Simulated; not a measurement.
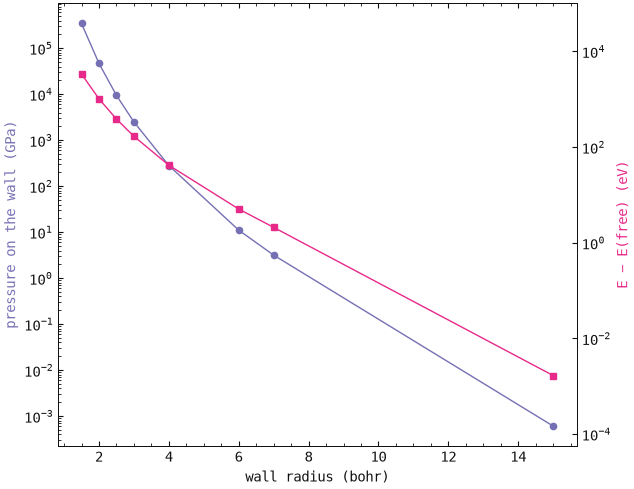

System: atomic radium (Ra), configuration [Rn] 7s2. It is put inside a hard spherical wall of varying radius. Level of theory: scalar-relativistic Kohn-Sham, PBE, spin-polarised, spherical densities, finite nucleus. Computed with the in-house radial solver. The plot shows the pressure on the wall (left axis) and the energy above the free species (right axis).

**How do pressure and energy grow as the wall closes in?**

The pressure grows from 0.00061 GPa at 15 bohr through 280 GPa at 4 bohr to 350000 GPa at 1.5 bohr, and the energy above the free species from 0.00168 eV through 41.8 eV to 3375 eV. The pressure is −dE/dV with V = 4πR³/3.

Cost: 10 timed runs behind this took 0.36 to 0.44 s of wall time each (median 0.39 s), on one thread (processor not recorded).
